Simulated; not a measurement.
## Run report: AlF4 (charge −1), frequency calculation

- system: AlF4, charge −1
- method: HF/STO-3G, RHF

The geometry was optimised with HF/STO-3G. Figures and captions count atoms from 1; the log counts them from 0 in places.

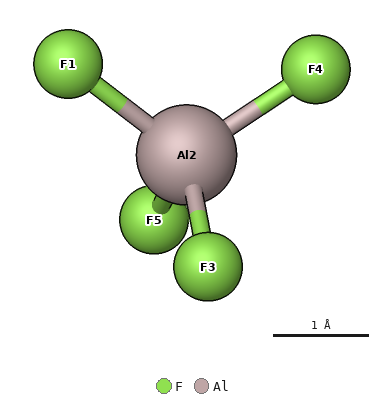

Fig. 1: The structure (ball-and-stick view, seen at a tilt; atoms are numbered from 1 in the order of the input). Sticks mark near contacts. Bond lengths as drawn: Al–F 1.64 Å.

### Input
```yaml
crystal:
  periodic: [false, false, false]
  atoms:
    - {symbol: F, position_ang: [-0.098406, -0.285045, 1.609377]}
    - {symbol: Al, position_ang: [-0.000020, 0.000000, -0.000000]}
    - {symbol: F, position_ang: [-1.302067, 0.868488, -0.481069]}
    - {symbol: F, position_ang: [0.033455, -1.425074, -0.805648]}
    - {symbol: F, position_ang: [1.366938, 0.841631, -0.322659]}
basis:
  gaussian: {orbitals: STO-3G}
total_charge: -1
hamiltonian: {xc: hf}
phonons: {temperatures: {t_min: 298.15, t_max: 298.15, t_step: 1}}
```

Launch command:
```bash
dft run in.yaml --threads 1 --pin off --max-ram 3480MiB --events-out events.jsonl --progress --plain --runs-dir runs
```

### The program's output
```
Functional definition: HF
  name "HF"
  exchange = exact_x
  correlation = 0
413 factors; integrals over basis functions are off by at most 1.1e-5 eV
mean field evaluation 1: about -17174.1208 eV, gradient 2.4e1 eV
mean field evaluation 2: about -17174.1655 eV, gradient 2.4e1 eV
mean field evaluation 4: about -17176.4640 eV, gradient 7.4e-1 eV
mean field evaluation 8: about -17176.4660 eV, gradient 3.6e-6 eV
mean field -17176.46601461 eV, -631.2234834099 hartree, gradient 1.6e-5 eV, S^2 0.000000; 0 other end points of the search recorded, 0 dependent functions left out
the calculation of the forces begins
reference -17176.46601461 eV, -631.2234834099 hartree; 25, 25 occupied and 4, 4 virtual orbitals, 413 factors
these checks for a lower state are left out or cut short: stability, starts, cluster_reference, orbital_swaps, neighbouring_geometries, increment
413 factors; integrals over basis functions are off by at most 1.1e-5 eV
mean field evaluation 16: about -17176.4660 eV, gradient 4.6e-7 eV
mean field -17176.46600646 eV, -631.2234831104 hartree, gradient 4.7e-7 eV, S^2 0.000000; 0 other end points of the search recorded, 0 dependent functions left out
the calculation of the forces begins
reference -17176.46600646 eV, -631.2234831104 hartree; 25, 25 occupied and 4, 4 virtual orbitals, 413 factors
these checks for a lower state are left out or cut short: stability, starts, cluster_reference, orbital_swaps, neighbouring_geometries, increment
413 factors; integrals over basis functions are off by at most 1.1e-5 eV
mean field -17176.46600615 eV, -631.2234830990 hartree, gradient 4.7e-7 eV, S^2 0.000000; 0 other end points of the search recorded, 0 dependent functions left out
the calculation of the forces begins
reference -17176.46600615 eV, -631.2234830990 hartree; 25, 25 occupied and 4, 4 virtual orbitals, 413 factors
these checks for a lower state are left out or cut short: stability, starts, cluster_reference, orbital_swaps, neighbouring_geometries, increment
413 factors; integrals over basis functions are off by at most 1.1e-5 eV
mean field evaluation 32: about -17176.4659 eV, gradient 4.6e-7 eV
mean field -17176.46594912 eV, -631.2234810035 hartree, gradient 4.6e-7 eV, S^2 0.000000; 0 other end points of the search recorded, 0 dependent functions left out
the calculation of the forces begins
reference -17176.46594912 eV, -631.2234810035 hartree; 25, 25 occupied and 4, 4 virtual orbitals, 413 factors
these checks for a lower state are left out or cut short: stability, starts, cluster_reference, orbital_swaps, neighbouring_geometries, increment
413 factors; integrals over basis functions are off by at most 1.1e-5 eV
mean field -17176.46595562 eV, -631.2234812423 hartree, gradient 4.7e-7 eV, S^2 0.000000; 0 other end points of the search recorded, 0 dependent functions left out
the calculation of the forces begins
reference -17176.46595562 eV, -631.2234812423 hartree; 25, 25 occupied and 4, 4 virtual orbitals, 413 factors
these checks for a lower state are left out or cut short: stability, starts, cluster_reference, orbital_swaps, neighbouring_geometries, increment
413 factors; integrals over basis functions are off by at most 1.1e-5 eV
mean field -17176.46583642 eV, -631.2234768616 hartree, gradient 4.7e-7 eV, S^2 0.000000; 0 other end points of the search recorded, 0 dependent functions left out
the calculation of the forces begins
reference -17176.46583642 eV, -631.2234768616 hartree; 25, 25 occupied and 4, 4 virtual orbitals, 413 factors
these checks for a lower state are left out or cut short: stability, starts, cluster_reference, orbital_swaps, neighbouring_geometries, increment
413 factors; integrals over basis functions are off by at most 1.1e-5 eV
mean field -17176.46583639 eV, -631.2234768608 hartree, gradient 4.7e-7 eV, S^2 0.000000; 0 other end points of the search recorded, 0 dependent functions left out
the calculation of the forces begins
reference -17176.46583639 eV, -631.2234768608 hartree; 25, 25 occupied and 4, 4 virtual orbitals, 413 factors
these checks for a lower state are left out or cut short: stability, starts, cluster_reference, orbital_swaps, neighbouring_geometries, increment
413 factors; integrals over basis functions are off by at most 1.1e-5 eV
mean field -17176.46600009 eV, -631.2234828765 hartree, gradient 4.7e-7 eV, S^2 0.000000; 0 other end points of the search recorded, 0 dependent functions left out
the calculation of the forces begins
reference -17176.46600009 eV, -631.2234828765 hartree; 25, 25 occupied and 4, 4 virtual orbitals, 413 factors
these checks for a lower state are left out or cut short: stability, starts, cluster_reference, orbital_swaps, neighbouring_geometries, increment
413 factors; integrals over basis functions are off by at most 1.1e-5 eV
mean field evaluation 64: about -17176.3946 eV, gradient 2.4e-4 eV
mean field -17176.46599779 eV, -631.2234827921 hartree, gradient 4.7e-7 eV, S^2 0.000000; 0 other end points of the search recorded, 0 dependent functions left out
the calculation of the forces begins
reference -17176.46599779 eV, -631.2234827921 hartree; 25, 25 occupied and 4, 4 virtual orbitals, 413 factors
these checks for a lower state are left out or cut short: stability, starts, cluster_reference, orbital_swaps, neighbouring_geometries, increment
413 factors; integrals over basis functions are off by at most 1.1e-5 eV
mean field -17176.46595294 eV, -631.2234811439 hartree, gradient 4.6e-7 eV, S^2 0.000000; 0 other end points of the search recorded, 0 dependent functions left out
the calculation of the forces begins
reference -17176.46595294 eV, -631.2234811439 hartree; 25, 25 occupied and 4, 4 virtual orbitals, 413 factors
these checks for a lower state are left out or cut short: stability, starts, cluster_reference, orbital_swaps, neighbouring_geometries, increment
413 factors; integrals over basis functions are off by at most 1.1e-5 eV
mean field -17176.46595916 eV, -631.2234813724 hartree, gradient 4.7e-7 eV, S^2 0.000000; 0 other end points of the search recorded, 0 dependent functions left out
the calculation of the forces begins
reference -17176.46595916 eV, -631.2234813724 hartree; 25, 25 occupied and 4, 4 virtual orbitals, 413 factors
Total energy: -17176.46601461 eV, -631.2234834099 hartree
Atom 0 at    -0.098406    -0.285045     1.609377 Å, force    -0.000108    -0.000308     0.001744 eV/Å
Atom 1 at    -0.000020     0.000000     0.000000 Å, force     0.000002    -0.000001    -0.000002 eV/Å
Atom 2 at    -1.302067     0.868488    -0.481069 Å, force    -0.001412     0.000941    -0.000520 eV/Å
Atom 3 at     0.033455    -1.425074    -0.805648 Å, force     0.000039    -0.001539    -0.000872 eV/Å
Atom 4 at     1.366938     0.841631    -0.322659 Å, force     0.001478     0.000906    -0.000351 eV/Å
Dipole moment:     0.000000    -0.000000    -0.000000 e Å
Vibrations: 234.94 234.94 347.68 347.68 347.69 731.48 1024.47 1024.47 1024.47 cm⁻¹, zero-point energy 0.329663 eV
```

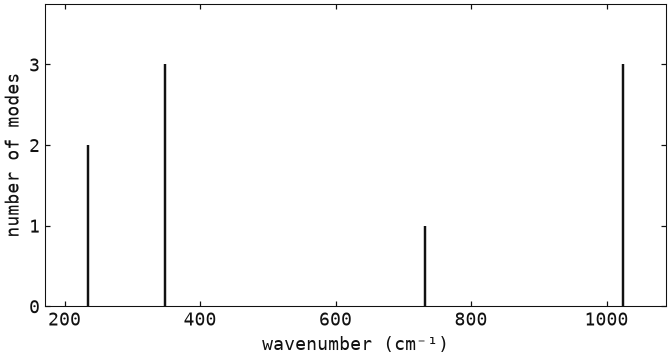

Fig. 2: Harmonic vibrational wavenumbers from the force constants; neighbouring modes closer than 4 cm⁻¹ are counted in one stick. 9 modes from 235 to 1024 cm⁻¹, none imaginary.

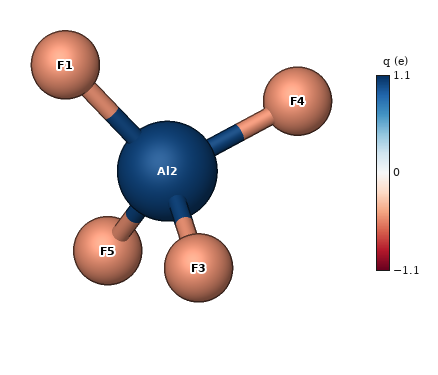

Fig. 3: Mulliken charges, as the colour of each atom (ball-and-stick view, seen at a tilt; atoms are numbered from 1 in the order of the input; Mulliken charges depend strongly on the basis). By element: F −0.50 and Al +1.02 e.

### Results in brief

```tsv
quantity	value
outcome	converged
total energy	−631.223483 hartree
basis functions	29
largest force	0.002 eV/Å
zero-point energy	0.012115 hartree
wavenumbers, lowest and highest	235 and 1024 cm⁻¹
hardware	1 thread of Intel Xeon @ 2.90GHz (Ice Lake), 16 GiB of memory available, shared host
wall time	3.3 s
peak memory	0.1 GiB
```
